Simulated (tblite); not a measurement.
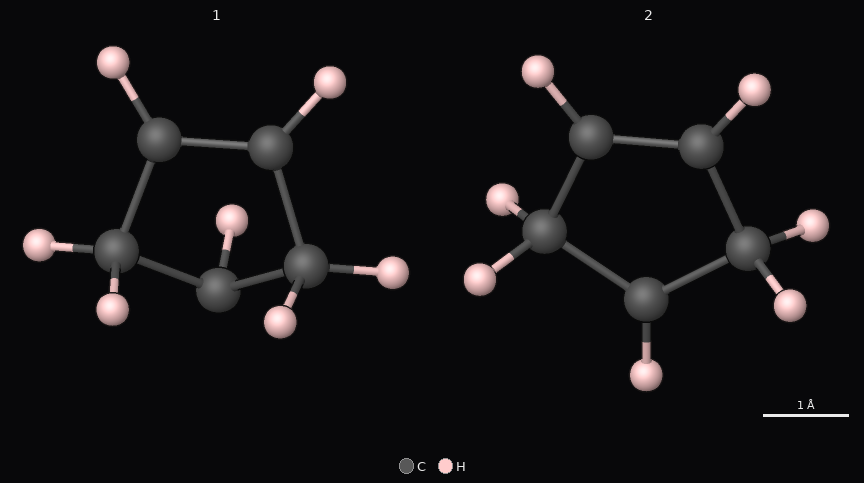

Two geometries of C5H7 (multiplicity 2), drawn at one scale. One is the start of a relaxation, the other its converged end. Style: ball-and-stick. Shown at a tilt.

The calculation used GFN2-xTB geometry optimisation, gas phase (tblite). 

**Which of the two is the end point?**

Structure 2 is the relaxed one. The atom that moves furthest after the best rigid fit is an H atom (1.91 Å). By element the largest moves are H 1.91 Å, C 0.36 Å. Some distances before and after: C–C 1.539 → 1.482 Å, C–H 1.119 → 1.072 Å, C–H 1.079 → 1.100 Å, C–C 1.341 → 1.324 Å. Among the angles between lasting bonds that change: C–C–H 103.8° → 124.6°, C–C–H 104.1° → 124.5°, C–C–C 95.7° → 110.9°. Groups turn about C–C by about 35°, C–C by about 35°. The energy falls by 117.1 kJ/mol in 51 geometry steps. Cost: 0.14 s on 1 thread of Arm Neoverse V2, with other jobs on the host.
